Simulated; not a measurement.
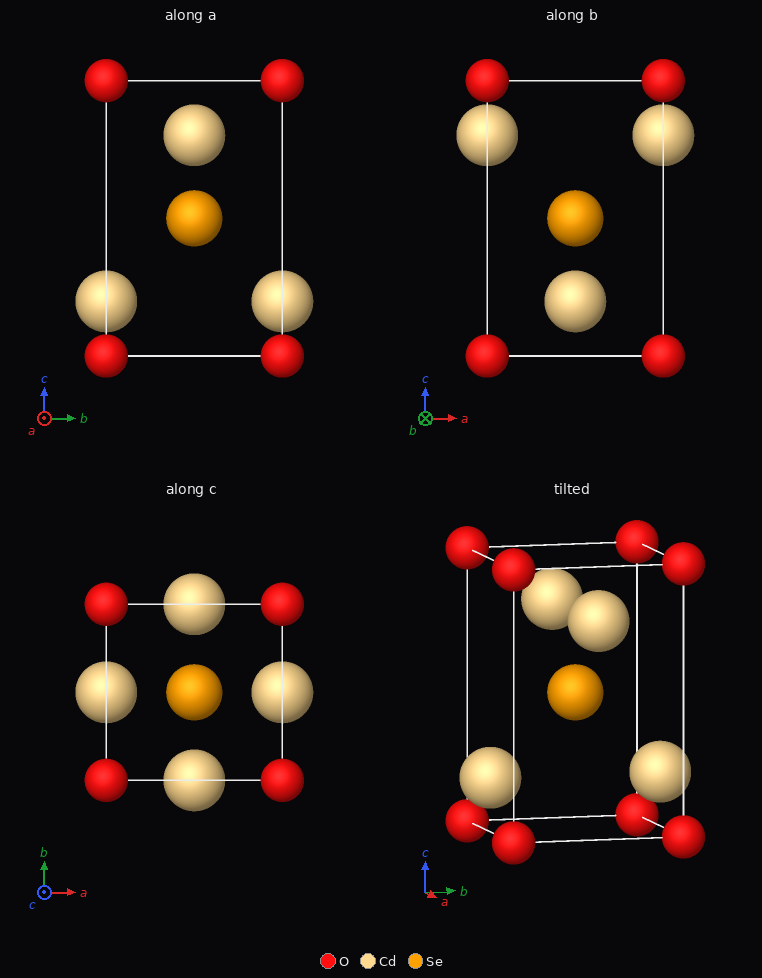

The crystal in a spheres-only representation, seen along the a axis, along the b axis, along the c axis and slightly off an axis. The lines enclose the conventional unit cell; boundary atoms appear with their images.

Lattice parameters: a = 3.781 Å, b = 3.781 Å, c = 5.913 Å, α = 90.00°, β = 90.00°, γ = 90.00°. Put a along x and b in the xy plane.

### Give the atomic positions as a POSCAR file, with free fractional coordinates to two decimals.

```
O Cd Se
1.0
     3.781    0.000    0.000
     0.000    3.781    0.000
     0.000    0.000    5.913
O Cd Se
1 2 1
Direct
  0.00 0.00 0.00
  0.00 0.50 0.80
  0.50 0.00 0.20
  0.50 0.50 0.50
```

The structure comes from a structure type filled with these elements by a generator (whether the compound takes this form wasn't checked). The cell was then strained or its atoms displaced on purpose. It was run through an electronic-structure code as a DFT input.

At this level of theory the cell isn't at rest (compressed, at 4 GPa), so its distances can differ from those at equilibrium, the more so the softer the solid.

Time and hardware: the PBE single point behind this (4 atoms in its input) took 1.8 s of wall time on 4 threads (processor not recorded). The command was `dft run input.yaml --threads 4 --pin off --max-ram 3686MiB --backend cpu --events-out ev --progress --plain --runs-dir out`. The program was a development build.
